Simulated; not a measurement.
# CFOSi (SMILES FC1=[Si+]O1) (charge +1): what the fields show

Input

```
basis:
  gaussian: {orbitals: def2-TZVPD}
crystal:
  periodic: [false, false, false]
  atoms:
    - {symbol: C, position_ang: [-0.538789, 0.036593, 0.487517]}
    - {symbol: F, position_ang: [-1.239496, -0.986401, 0.707865]}
    - {symbol: O, position_ang: [0.620109, 0.174399, 0.957185]}
    - {symbol: Si, position_ang: [0.193006, 1.697219, -0.059256]}
total_charge: 1
hamiltonian: {xc: pbe0}
output: {forces: true, orbitals: {seedname: orbitals}}
```

Run with:

```sh
dft run input.yaml --threads 1 --pin off --max-ram 2610MiB --events-out events.jsonl --progress --plain --runs-dir runs
```

Geometry: r2SCAN-D4/def2-SVP.

Level of theory: isolated molecule in a Gaussian basis; Kohn-Sham density functional theory, functional PBE0.

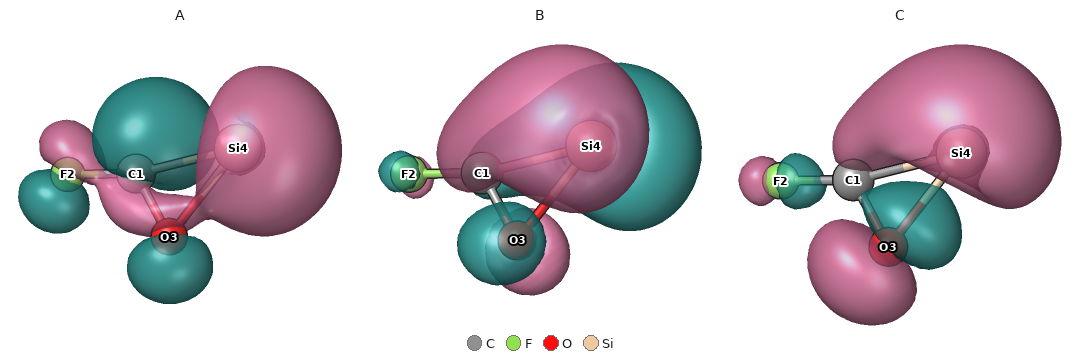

Figure 1. Three frontier orbitals at ±0.1 Å⁻³ᐟ² (teal and pink are the two phases), in no order.

> Order the three orbitals by energy and name them.

C is the HOMO−1 (−16.81 eV). Its weight (Hirshfeld) is mainly on Si4 (about 50 %), O3 (about 40 %) and C1 (about 10 %); it is symmetric in the molecular plane (an in-plane orbital: σ, lone-pair or in-plane π type). A is the HOMO (−15.18 eV). By Hirshfeld shares it lies mainly on Si4 (about 45 %), C1 (about 30 %), O3 (about 15 %) and F2 (about 10 %); it is symmetric in the molecular plane (an in-plane orbital: σ, lone-pair or in-plane π type). B is the LUMO (−9.77 eV). It lies mainly on Si4 (about 70 %), O3 (about 15 %) and C1 (about 10 %); it changes sign across the molecular plane (π type); π-antibonding (a node) across C1–O3.

> What is the HOMO–LUMO gap?

5.41 eV between the orbital energies.

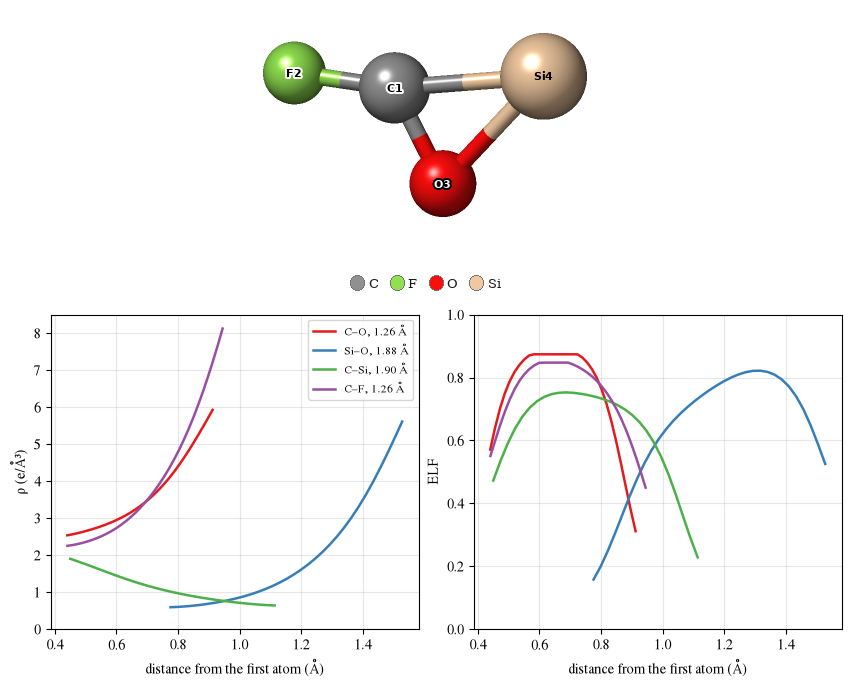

Figure 2. Electron density and electron localisation function along straight lines between neighbouring atoms. The curves leave out the atomic cores. The structure is drawn too.

> What kind of bonding do the profiles show?

C–O (1.26 Å): ρ at the midpoint is about 3.1 e/Å³; the ELF peaks at about 0.85 between the atoms: a polar covalent bond.
Si–O (1.88 Å): ρ is about 0.74 e/Å³ halfway; the ELF peaks at about 0.80 between the atoms; a polar covalent bond.
C–Si (1.90 Å): the density is about 0.76 e/Å³ at the midpoint; the ELF peaks at about 0.75 between the atoms; localised, covalent bonding.
C–F (1.26 Å): the density is about 2.9 e/Å³ at the midpoint; the ELF peaks at about 0.85 between the atoms, as expected for a shared but strongly polarised pair.

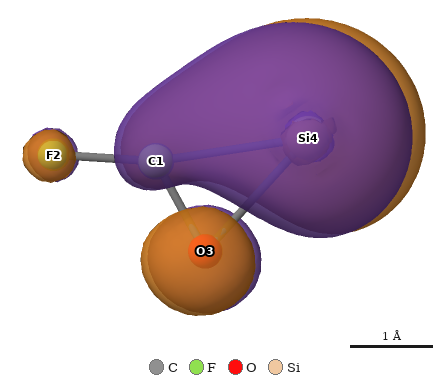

Figure 3. The LUMO at ±0.1 Å⁻³ᐟ² (orange and purple are the two phases), seen across its widest extent.

> Describe this orbital and give its energy.

Its weight (Hirshfeld) is mainly on Si4 (about 70 %), O3 (about 15 %) and C1 (about 10 %); it changes sign across the molecular plane (π type); π-antibonding (a node) across C1–O3. Its energy is −9.77 eV.

Time and hardware: the run behind this (4 atoms in its input) needed 6.3 s of wall time on one thread of AMD EPYC 7R43 (Zen 3). The host was shared, and the program was a development build.
